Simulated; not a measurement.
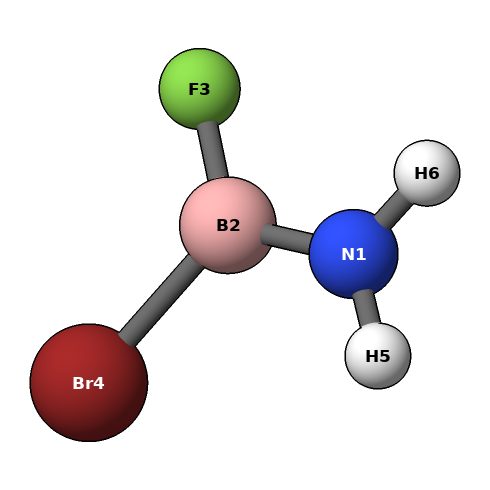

The questions are on Mulliken charges. Computed geometry: PBE0-D4/def2-TZVP optimisation. No frequency run is at hand to confirm it as a minimum. Method: RKS PBE0-D4/def2-TZVP.

Give the Mulliken charges atom by atom.

| atom | value (e) |
| --- | --- |
| N1 | −0.44 |
| B2 | 0.33 |
| F3 | −0.24 |
| Br4 | −0.16 |
| H5 | 0.25 |
| H6 | 0.25 |

Mulliken values depend strongly on the basis set and can even reverse the polarity of a bond.

Timing: the PBE0-D4/def2-TZVP relaxation behind this (6 atoms in its input) took 9 s (wall time) on 4 threads (processor not recorded). The program was a development build.
